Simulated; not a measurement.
# Run report: RbP2, single-point calculation

The run: single-point calculation of RbP2 (Fm-3m, 6 atoms in the cell). Method and program: DFT PBE, scalar-relativistic, plane waves, PAW, no spin polarisation.

The structure was made by swapping elements on the sites of another compound; it need not be a known phase. It belongs to a series of runs on one base structure; here: fluorite type (Fm-3m, No. 225); cell x2. Figures and captions count atoms from 1; the log counts them from 0 in places.

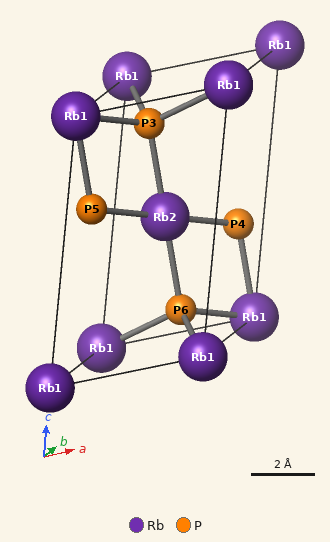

Figure 1. The structure (ball-and-stick view of the cell of the calculation, seen slightly off an axis; atoms are numbered from 1 in the order of the input).

## The input
```yaml
crystal:
  lattice:
    - [0.0, 3.5784389049, 3.5784389049]
    - [3.5784389049, 3.5784389049, 0.0]
    - [-3.5784389049, 7.1568778098, -3.5784389049]
  atoms:
    - { symbol: Rb, position: [0.0, 0.0, 1.0] }
    - { symbol: Rb, position: [0.5, 0.5, 0.5] }
    - { symbol: P, position: [0.375, 0.375, 0.875] }
    - { symbol: P, position: [0.875, 0.875, 0.375] }
    - { symbol: P, position: [0.125, 0.125, 0.625] }
    - { symbol: P, position: [0.625, 0.625, 0.125] }
basis:
  ecutwfc: 420
kpoints:
  mp_grid: { grid: [6, 6, 6] }
hamiltonian:
  xc: pbe
scf:
  occupations: { method: gaussian, width: 0.1 }
output:
  forces: true
  stress: true
  eigenvalues: true
```

Machine: 1 thread of Arm Neoverse V1, 24 GiB of memory available, shared host.

Command:
```bash
dft run input.yaml --threads 1 --pin off --max-ram 2560MiB --backend cpu --events-out ev --progress --plain --runs-dir out
```

## Output
```
Engine: dft, aarch64-unknown-linux-gnu
Pseudopotentials: kind: paw
Pseudopotential: Rb, paw, valence charge 9, recommended cutoff 420 eV (normal), Rb.paw
Pseudopotential: P, paw, valence charge 5, recommended cutoff 420 eV (normal), P.paw
Functional definition: PBE
  parameter kappa = 0.804
  parameter beta = 0.06672455060314922
  exchange = pbe_x(kappa = kappa, mu = beta*pi^2/3)
  correlation = pbe_c(beta = beta)
Crystal: 6 atoms, lattice volume = 183.291 Å³
Basis set: ecut = 420 eV, 3609 PW (Γ), exchange–correlation on 72×72×120 points (8 copies of the dense FFT grid, shifted against one another)
Bands: 25, of which v1, the nominal top of the filled ones, is band 19 counted from 1 (18 counted from 0)
Symmetry: 24 space group operations
Space group: Fm-3m (ITA 225), of the structure as read, at distance tolerance 5.7e-5 Å
k-points: 32 of 216
Non-local potential: Rb, projectors of the file, l = 0: 3, l = 1: 2, l = 2: 2
Non-local potential: P, projectors of the file, l = 0: 2, l = 1: 2, l = 2: 2
PAW form: soft (Blöchl's): semilocal exchange-correlation on the pseudo side does not see the compensation charge
PAW one-centre angular grid: Rb, 110 points (default); XC on 64 Gauss nodes
PAW one-centre angular grid: P, 110 points (default); XC on 64 Gauss nodes
Initial density: superposition of atomic densities (neutral atoms: chi_scale 0, normalization atom), corrected by the library's trained network
Initial wavefunctions: pseudopotential atomic-orbital guess
Functional: x = pbe(κ = 0.804, μ = 0.2195149727645171), c = pbe(β = 0.06672455060314922)
SCF iter   1: F=—  HF=-9549.537934 eV  |F-HF|=—  |Δ(HF+E_count)|=         —  Δρ=9.84e-4  dr2=1.37e-3  ethr=1.77e-3  ⟨swp⟩=11.9  Hψ=4936  notcnv=0
preconditioner: auto → LDOS  [metal: Δε(μ)=0.012 eV  Ē_g=7.502 eV  σ=0.100 eV  W_gap=0.07  n_scr=28 (ndim 8)  ℏωp=16.0 eV  f_vac=0.024  D(μ)=6.62/eV (n_scr^D=48)  β→1.0]
SCF iter   2: F=—  HF=-9549.542562 eV  |F-HF|=—  |Δ(HF+E_count)|=   4.63e-3  Δρ=2.31e-4  dr2=9.72e-5  ethr=3.62e-6  ⟨swp⟩=3.6  Hψ=2235  notcnv=0  defer=15
SCF iter   3: F=—  HF=-9549.542640 eV  |F-HF|=—  |Δ(HF+E_count)|=   7.85e-5  Δρ=5.59e-5  dr2=1.04e-5  ethr=2.56e-7  ⟨swp⟩=2.1  Hψ=1350  notcnv=0  defer=15
SCF iter   4: F=—  HF=-9549.542648 eV  |F-HF|=—  |Δ(HF+E_count)|=   7.39e-6  Δρ=1.61e-5  dr2=8.06e-7  ethr=2.74e-8  ⟨swp⟩=2.9  Hψ=1580  notcnv=0  defer=15
SCF iter   5: F=—  HF=-9549.542648 eV  |F-HF|=—  |Δ(HF+E_count)|=   1.05e-7  Δρ=7.27e-6  dr2=1.59e-7  ethr=2.12e-9  ⟨swp⟩=2.8  Hψ=1390  notcnv=0  defer=15
SCF iter   6: F=-9549.542648 eV  HF=-9549.542648 eV  |F-HF|=1.04e-8  |Δ(HF+E_count)|=   4.88e-9  Δρ=1.67e-6  dr2=5.91e-9  ethr=2.63e-10  ⟨swp⟩=10.7  Hψ=4100  notcnv=0
SCF 1 converged in 6 iterations: F = -9549.542648 eV  dr2 = 5.91e-9
  greatest PAW one-centre occupation: 0.975 electrons in one spin orbital (limit 2), on the Rb atom at site 1 (counted from 0), in its partial waves of l = 0
```

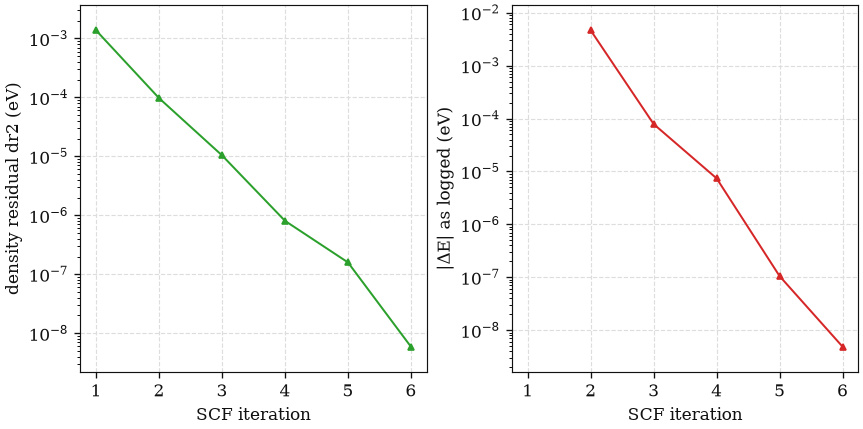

Figure 2. Convergence of the self-consistent field: density residual dr2 and size of the energy change against the SCF iteration. The residual falls at every step.

```
SCF converged after 6 iterations
Free energy (F): -9549.542648 eV
Harris-Foulkes:  -9549.542648 eV  (|F-HF|=1.04e-8)
Internal energy: -9549.509620 eV  (E = F + TS)
E sigma→0 (E₀):  -9549.526134 eV
Entropy (-TS):   -0.033028 eV (-5.505 meV/atom)
Fermi energy:    3.591089 eV
--- Per-component energies (eV) ---
  E_band       = -168.337256
  E_kinetic    = 650.168860
  E_local      = -1435.046766  (includes V_loc(G=0)·N_el)
  E_nonlocal   = 483.130054
  E_hartree    = 369.804641
  E_xc         = -495.961458
  E_vxc        = -502.254310  (∫ρ·V_xc dr)
  E_paw        = -7513.106620  (= ΣΔE_a)
  E_vpaw       = -103.944726  (= ΣTr[D̂ρ^β])
  E_aug_tail   = 0.000012  (compensation charges beyond the density's cutoff)
  E_ewald      = -1608.498344
  E_smearing   = -0.033028  (= −TS)
  E_closure    = -0.000000  (closes the sum)
  Σ components = -9549.542648   (vs F -9549.542648, Δ=0.00e0)
--- Forces (eV/Å), atoms counted from 1 ---
  atom   1  Rb    -0.00000000    -0.00000000    -0.00000000
  atom   2  Rb    -0.00000000     0.00000000    -0.00000000
  atom   3  P      0.00925585    -0.00925585     0.00925585
  atom   4  P      0.00925585    -0.00925585     0.00925585
  atom   5  P     -0.00925585     0.00925585    -0.00925585
  atom   6  P     -0.00925585     0.00925585    -0.00925585
  max |Σ_I F_I| component: 5.20e-18 eV/Å
--- Stress (GPa, compression-positive) ---
        0.032146      -0.017344       0.017344
       -0.017344       0.032146      -0.017344
        0.017344      -0.017344       0.032146
  P = ⅓ Tr σ = 0.0321 GPa (0.321 kbar)
--- Band table (eV; the first three rows and the last of 32) ---
  k-point 0: bands = ["-21.8827", "-21.8721", "-7.1043", "-6.2204", "-6.2204", "-6.1691", "-6.1691", "-6.1686", "-6.1299", "-5.3412", "-4.2855", "-4.1082", "1.9980", "1.9988", "1.9988", "2.6751", "2.6751", "3.1181", "3.2027", "3.6271", "3.6271", "4.6836", "4.6849", "4.6849", "8.7835"]
  k-point 1: bands = ["-21.8820", "-21.8728", "-7.0803", "-6.4453", "-6.2170", "-6.2170", "-6.1726", "-6.1726", "-5.8221", "-5.3141", "-4.3275", "-4.1741", "2.0346", "2.0346", "2.0913", "2.6107", "2.6107", "3.0892", "3.2684", "3.7023", "3.7023", "4.5634", "4.6023", "4.6023", "8.9304"]
  k-point 2: bands = ["-21.8800", "-21.8748", "-7.0063", "-6.6902", "-6.2077", "-6.2077", "-6.1821", "-6.1821", "-5.5074", "-5.2630", "-4.4171", "-4.3302", "2.1363", "2.1363", "2.3364", "2.4600", "2.4600", "2.9206", "3.5204", "3.8905", "3.8905", "4.2590", "4.3943", "4.3943", "9.3018"]
  k-point 31: bands = ["-21.8695", "-21.8695", "-6.9349", "-6.9349", "-6.7811", "-6.7811", "-6.2632", "-6.2632", "-4.6108", "-4.6108", "-4.3372", "-4.3372", "1.6770", "1.6770", "2.1765", "2.1765", "2.9951", "2.9951", "3.5805", "3.5805", "4.4103", "4.4103", "4.8738", "4.8738", "9.1570"]
```

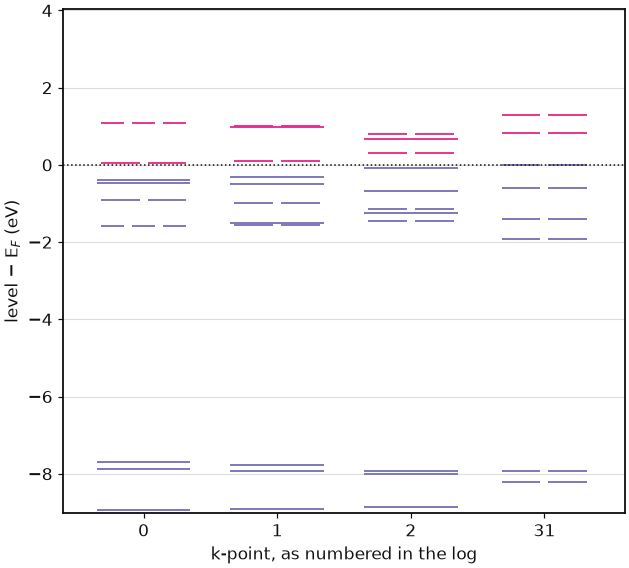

Figure 3. Kohn–Sham levels near the Fermi level (dotted) at the few k-points that the log prints; levels within 0.02 eV of each other stand side by side. The system is metallic on the full mesh.

## Key numbers

| quantity | value |
| --- | --- |
| outcome | converged |
| space group (tolerance 0.01 Å) | Fm-3m (225) |
| electrons treated | 38 |
| free energy | −9549.5426 eV |
| Fermi energy | 3.591 eV |
| gap on the k-point mesh | none (metallic) |
| pressure | 0.03 GPa |
| largest force (length of the vector) | 0.016 eV/Å |
| wall time | 8.8 s |
| peak memory | 0.43 GiB |
